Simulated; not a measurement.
# H₄OSiTe: two torsions, part 2 of 2

How does the energy of H₄OSiTe, SMILES [SiH3]O[TeH] change over two coordinates at once? A grid of runs gives the map.

RHF-MP2, frozen core/def2-TZVP.

## (5) Point (0°, 178°)

input.yaml reads:

```yaml
crystal:
  periodic: [false, false, false]
  atoms:
    - { symbol: Si, position_ang: [-0.802625, 0.425373, -0.291359] }
    - { symbol: O, position_ang: [0.068079, -0.992174, -0.343929] }
    - { symbol: Te, position_ang: [2.016748, -0.964817, -0.097293] }
    - { symbol: H, position_ang: [-2.20499, 0.053491, -0.559125] }
    - { symbol: H, position_ang: [-0.323487, 1.382482, -1.312142] }
    - { symbol: H, position_ang: [-0.689635, 1.0591, 1.041392] }
    - { symbol: H, position_ang: [2.103836, 0.669352, 0.099632] }
basis:
  gaussian: { orbitals: def2-TZVP }
hamiltonian:
  xc: hf
output:
  forces: true
correlation:
  method: mp2
```

Command:

```sh
$ dft run input.yaml --threads 1 --pin off --max-ram 2560MiB --backend cpu --events-out ev --progress --plain --runs-dir out
```

Standard output:

```text
Warning: RAYON_NUM_THREADS=1 ignored (pool sized by the plan → 1); use --threads N
Engine: dft, aarch64-unknown-linux-gnu
Functional definition: HF
  exchange = exact_x
  correlation = 0
1098 factors; integrals over basis functions are off by at most 1.0e-3 eV
mean field evaluation 1: about -17226.8301 eV, gradient 3.5e1 eV
mean field evaluation 2: about -17227.0453 eV, gradient 3.6e1 eV
mean field evaluation 4: about -17229.7648 eV, gradient 3.6e0 eV
mean field evaluation 8: about -17229.8167 eV, gradient 2.5e-1 eV
mean field -17229.81701342 eV, -633.1840964536 hartree, gradient 3.8e-6 eV, S^2 0.000000; 0 other end points of the search recorded, 0 dependent functions left out
10 core orbitals not correlated: weight in the atoms' cores, before any rotation towards them, 1.000 or more for the frozen orbitals, at most 0.000 for the correlated occupied ones
reference -17229.81701342 eV, -633.1840964536 hartree; 15, 15 occupied and 117, 117 virtual orbitals, 1098 factors
second order -22.24776540 eV of doubles, -0.00000000 eV of singles
the calculation of the forces begins
mean field evaluation 16: about -17229.5330 eV, gradient 1.7e0 eV
Total energy: -17252.06477881 eV, -634.0016867518 hartree
Atom 0 at    -0.802625     0.425373    -0.291359 Å, force    -0.137644    -0.251613    -0.000580 eV/Å
Atom 1 at     0.068079    -0.992174    -0.343929 Å, force    -0.075445     0.227827    -0.010398 eV/Å
Atom 2 at     2.016748    -0.964817    -0.097293 Å, force     0.065163    -0.065925     0.007780 eV/Å
Atom 3 at    -2.204990     0.053491    -0.559125 Å, force     0.008873     0.022595     0.001812 eV/Å
Atom 4 at    -0.323487     1.382482    -1.312142 Å, force     0.038696     0.011892    -0.001575 eV/Å
Atom 5 at    -0.689635     1.059100     1.041392 Å, force     0.032374     0.021415    -0.009405 eV/Å
Atom 6 at     2.103836     0.669352     0.099632 Å, force     0.067984     0.033809     0.012366 eV/Å
Dipole moment:     0.236906     0.134459     0.041707 e Å
```

Run time: 7 s. Hardware: 1 thread of Arm Neoverse V2, shared host; peak memory 0.36 GiB.

That is 1.83 kcal/mol from the zero.

## (6) Grid point (90°, 178°)

Edit input.yaml of step 5 so:

```diff
@@ -9,3 +9,3 @@
     - { symbol: H, position_ang: [-0.689635, 1.0591, 1.041392] }
-    - { symbol: H, position_ang: [2.103836, 0.669352, 0.099632] }
+    - { symbol: H, position_ang: [1.947117, -1.147366, 1.53938] }
 basis:
```

Command:

```sh
$ dft run input.yaml --threads 1 --pin off --max-ram 2560MiB --backend cpu --events-out ev --progress --plain --runs-dir out
```

Standard output:

```text
Warning: RAYON_NUM_THREADS=1 ignored (pool sized by the plan → 1); use --threads N
[... 4 set-up lines as earlier in the session ...]
1097 factors; integrals over basis functions are off by at most 1.0e-3 eV
mean field evaluation 1: about -17226.9141 eV, gradient 3.5e1 eV
mean field evaluation 2: about -17227.1278 eV, gradient 3.6e1 eV
mean field evaluation 4: about -17229.8448 eV, gradient 3.6e0 eV
mean field evaluation 8: about -17229.8973 eV, gradient 2.4e-1 eV
mean field -17229.89770220 eV, -633.1870617117 hartree, gradient 3.7e-6 eV, S^2 0.000000; 0 other end points of the search recorded, 0 dependent functions left out
10 core orbitals not correlated: weight in the atoms' cores, before any rotation towards them, 1.000 or more for the frozen orbitals, at most 0.000 for the correlated occupied ones
reference -17229.89770220 eV, -633.1870617117 hartree; 15, 15 occupied and 117, 117 virtual orbitals, 1097 factors
second order -22.24532442 eV of doubles, -0.00000000 eV of singles
the calculation of the forces begins
mean field evaluation 16: about -17229.6154 eV, gradient 1.7e0 eV
Total energy: -17252.14302662 eV, -634.0045623058 hartree
Atom 0 at    -0.802625     0.425373    -0.291359 Å, force     0.000361     0.000458     0.035545 eV/Å
Atom 1 at     0.068079    -0.992174    -0.343929 Å, force    -0.000088    -0.004963    -0.015712 eV/Å
Atom 2 at     2.016748    -0.964817    -0.097293 Å, force     0.009977    -0.009707     0.002450 eV/Å
Atom 3 at    -2.204990     0.053491    -0.559125 Å, force     0.001690    -0.000754    -0.005629 eV/Å
Atom 4 at    -0.323487     1.382482    -1.312142 Å, force     0.000746    -0.000184    -0.004719 eV/Å
Atom 5 at    -0.689635     1.059100     1.041392 Å, force    -0.002214     0.003616    -0.004763 eV/Å
Atom 6 at     1.947117    -1.147366     1.539380 Å, force    -0.010472     0.011535    -0.007170 eV/Å
Dipole moment:     0.236065     0.100763     0.087671 e Å
```

Wall time 7 s (1 thread of Arm Neoverse V2, shared host); peak memory 0.36 GiB.

That is 0.023 kcal/mol from the zero.

## (7) All points together

56 points were computed. Energies in kcal/mol, from the relaxed molecule at the same level:

| dihedral H4–Si1–O2–Te3 (°) ↓, dihedral Si1–O2–Te3–H7 (°) → | −180 | −135 | −90 | −45 | 0 | 45 | 90 | 135 |
| --- | --- | --- | --- | --- | --- | --- | --- | --- |
| 268 | 3.25 | 2.65 | 1.57 | 2.17 | 3.22 | 2.05 | 1.33 | 2.21 |
| 238 | 3.20 | 2.54 | 1.88 | 2.64 | 3.79 | 2.55 | 1.90 | 2.67 |
| 208 | 2.72 | 1.55 | 0.69 | 1.54 | 2.59 | 1.46 | 0.90 | 2.10 |
| 178 | 2.46 | 1.35 | 0.05 | 0.74 | 1.83 | 0.73 | 0.02 | 1.30 |
| 148 | 2.80 | 2.22 | 1.09 | 1.67 | 2.80 | 1.72 | 0.87 | 1.68 |
| 118 | 3.23 | 2.63 | 1.87 | 2.56 | 3.81 | 2.65 | 1.91 | 2.62 |
| 88 | 3.20 | 2.09 | 1.13 | 1.87 | 3.02 | 1.98 | 1.38 | 2.53 |

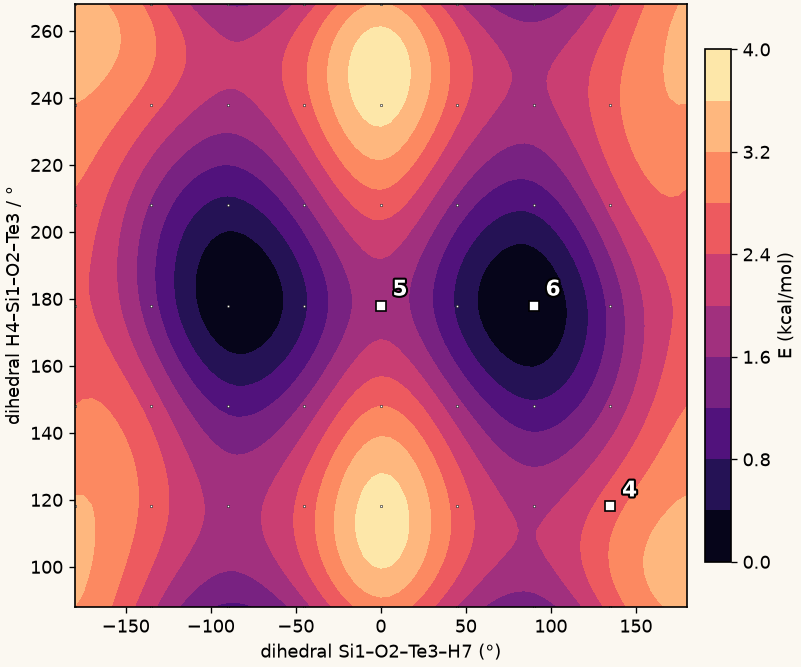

The map; numbers mark the steps of this session that print a point's run. In the figure: filled contours, dots at the grid points. Between grid points the surface is interpolated.

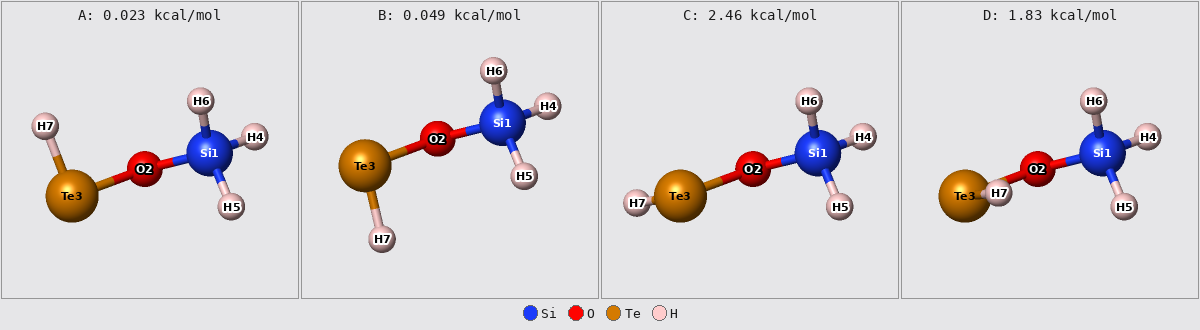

Structures on the grid, at one scale: A at (90°, 178°); B at (−90°, 178°); C at (−180°, 178°); D at (0°, 178°).

On the same grid, largest force on an atom (eV/Å):

```
dihedral H4–Si1–O2–Te3 (°) ↓, dihedral Si1–O2–Te3–H7 (°) →  −180  −135   −90   −45     0    45    90   135
                                                       268  0.34  0.28  0.31  0.42  0.41  0.26  0.32  0.36
                                                       238  0.34  0.23  0.28  0.31  0.41  0.24  0.29  0.29
                                                       208  0.30  0.17  0.13  0.25  0.32  0.22  0.14  0.27
                                                       178  0.30  0.20  0.05  0.25  0.29  0.19  0.04  0.22
                                                       148  0.34  0.27  0.17  0.27  0.37  0.25  0.18  0.24
                                                       118  0.38  0.31  0.32  0.26  0.44  0.34  0.30  0.24
                                                        88  0.35  0.36  0.32  0.25  0.41  0.42  0.32  0.28
```

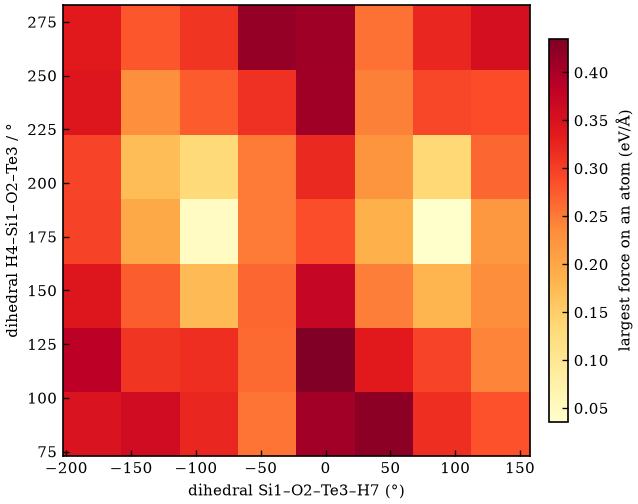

The largest force on an atom over the grid. The picture shows one coloured cell a grid point.

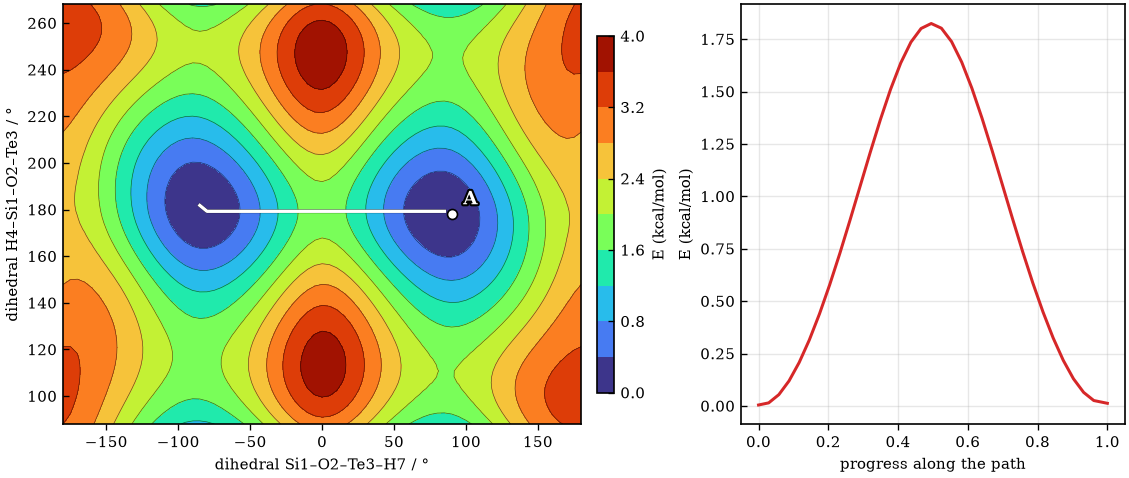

The easiest path on the interpolated surface, from A. In the figure: filled contours, a line along the lowest path, the energy along the path at the right. Between grid points the surface is interpolated.

## (8) Results

What follows sums up all 2 parts.

| quantity | value |
| --- | --- |
| lowest point | (90°, 178°), 0.023 kcal/mol |
| highest computed point | (0°, 118°), 3.78 kcal/mol above the lowest |
| largest force on an atom (eV/Å) | 0.04 at (90°, 178°) to 0.44 at (0°, 118°); 0.04 at the lowest point |
| time for the whole task | 7.7 min on 1 thread, shared host |

In words: The lowest computed point is at (90°, 178°), 0.023 kcal/mol from the relaxed molecule at the same level; the map holds 2 wells of about this depth. No other kind of well shows on this grid. The highest computed point, (0°, 118°), lies 3.78 kcal/mol above the lowest. On the interpolated surface the easiest way out of the lowest well to the well at (−90°, 178°) passes a barrier of about 1.8 kcal/mol. Round the minimum the valley is somewhat tilted: raising dihedral Si1–O2–Te3–H7 shifts the best value of dihedral H4–Si1–O2–Te3 downwards (coupling k₁₂/√(k₁₁k₂₂) about 0.1).
